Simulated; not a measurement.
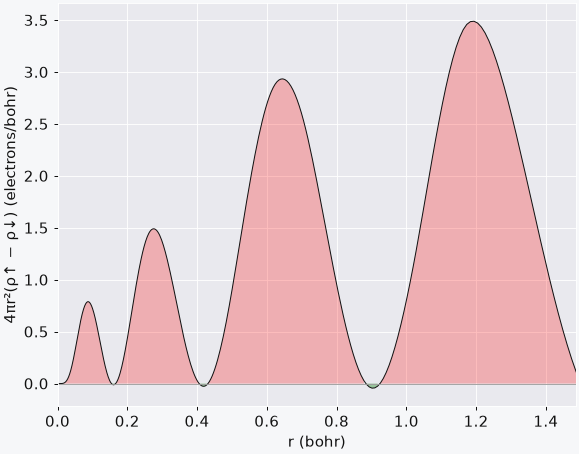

The Ac⁻ ion in the configuration [Rn] 6d2 7s2 (high spin). It sits in a hard spherical wall of radius 1.5 bohr. Computed with the in-house radial solver: scalar-relativistic Kohn-Sham, PBEsol, spin-polarised, spherical densities, point nucleus.

The plot shows the radial spin density.

### Read the plot.

The curve integrates to 2 unpaired electrons, held by 6d (+2). Its largest value, 3.49 electrons/bohr, lies near r = 1.2 bohr. Regions of the opposite sign are negligible.

Time and hardware: the run behind this took 0.44 s of wall time on one thread (processor not recorded).
